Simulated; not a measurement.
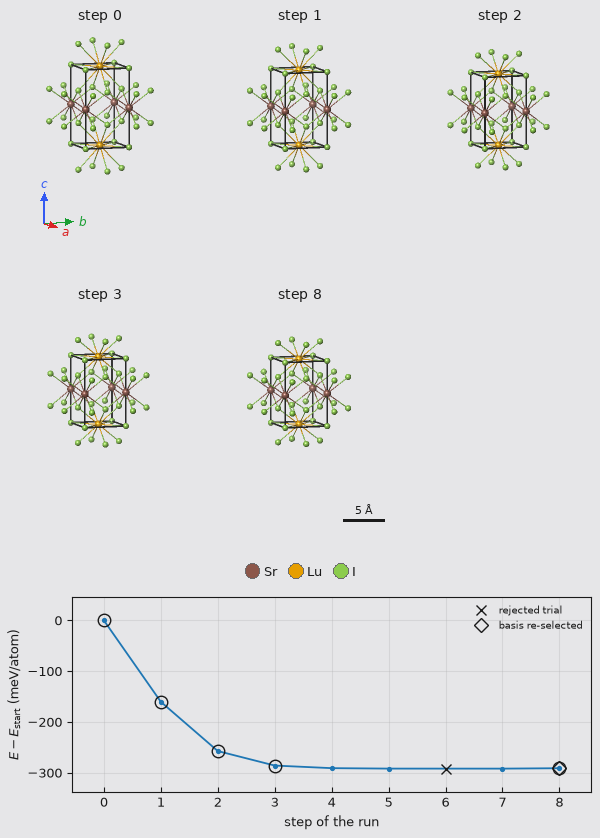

Frames of a relaxation of a crystal of SrLuI5 (built on the SiSnPd5-123 type type), marked on the history of the run. The picture is a ball-and-stick view of the cell of the calculation, seen slightly off an axis.

Theory: DFT, PBEsol, plane waves, PAW. Set-up: plane-wave cutoff 420 eV; k-point mesh 4 × 4 × 2; occupations fermi dirac; smearing width 0.03 eV; no spin polarisation; cell and atoms relaxed; force threshold 0.01 eV/Å; at most 120 steps.

Question: Describe the path.

Answer: After 6 accepted moves (8 points after the start) the energy has fallen by 291 meV per atom. Largest force component: 0.49 eV/Å at the start, 0.00068 eV/Å at the end. The pressure goes from −4.47 to −0.02 GPa. The line search rejected the trial step at point 6 of the run, counted from 0. At 1 point the geometry stayed and the basis and grid were re-selected for the new cell (energy shift of 0.8 meV per atom at most each time). The largest moves relative to the cell, 0.29 Å, are those of I atoms. Lu and Sr stay in place. The drawn cell changes as follows: a = b 5.667 → 5.485 Å (−3.2 %), c 9.874 → 8.142 Å (−17.5 %); the volume changes by −22.8 %. Among the contacts that change: I–Sr 4.937 → 4.071 Å, I–Lu 4.065 → 3.463 Å, I–I 4.065 → 3.463 Å, I–Lu 4.007 → 3.878 Å. The space group stays P4/mmm (No. 123). Energy changes below include the shifts from bases selected anew. From step 0 to 1: I atoms move most (0.10 Å), volume −10.8 %, energy −160 meV per atom. From step 1 to 2: I atoms move most (0.12 Å), volume −9.0 %, energy −96.9 meV per atom. From step 2 to 3: I atoms move most (0.08 Å), volume −5.8 %, energy −28.5 meV per atom. From step 3 to 8: volume +1.0 %, energy −5.3 meV per atom.

Timing: the PBEsol relaxation behind this (7 atoms in its input) took 48 s (wall time) on 4 threads of Arm Neoverse V1, with a peak memory of 0.94 GiB. The command was `dft run input.yaml --threads 4 --pin off --max-ram 4608MiB --backend cpu --events-out ev --progress --plain --runs-dir out`. The host was shared, and the program was a development build.
